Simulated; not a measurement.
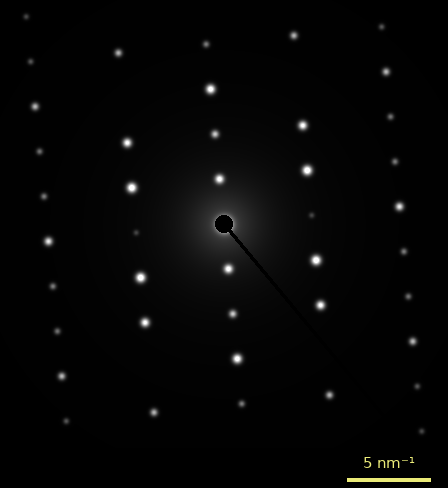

Computed electron diffraction pattern, 100 kV, single scattering only, B = 0.5 Å².

Phase: ThSiAu, space group P-6m2 (No. 187), a = 4.243 Å, c = 4.075 Å (hexagonal axes). Structure: coordinates from a relaxation at fixed volume with DFT LDA, scalar-relativistic, plane waves, PAW.

> Measure the pattern against the scale bar and name the zone.

The spots form a rectangular net whose two shortest vectors correspond to d = 3.67 Å and 1.88 Å, 90.0° apart. They index as 0 -1 0 and -2 1 1 (weak), so the zone axis is ±[102] (or an equivalent direction of <102>).

> Which reflections of this zone are missing, and why?

Reflections such as 2 -4 -1, 2 2 -1 are allowed by the space group alone, but for these atoms absent or too weak to see.

Run time: the LDA fixed-volume relaxation behind this (3 atoms in its input) took 12 s on 4 threads (processor not recorded). The program was a development build.
